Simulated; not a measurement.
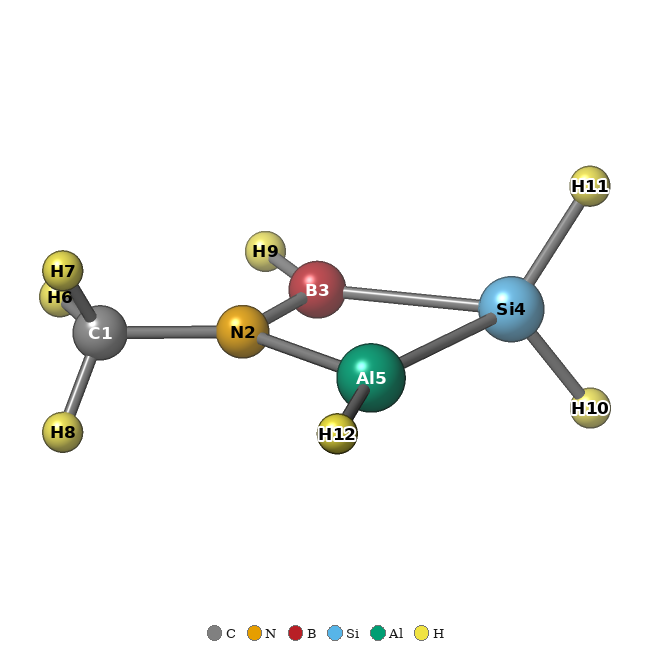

Atoms fade into the background with distance from the viewer. The computed structure is the end point of a PBE0-D4/def2-TZVP optimisation.

**What is the conformation of the ring N2–B3–Si4–Al5?**

It is planar. The Cremer–Pople amplitude Q is 0.00 Å.

**Give the torsion angles round the ring, beginning with the bond from its second to its third atom.**

0°, 0°, 0°, 0°.

The PBE0-D4/def2-TZVP relaxation behind this (12 atoms in its input) needed 1.7 min (wall time) on 4 threads of Arm Neoverse V1. The host was shared with other jobs. The program was a development build.
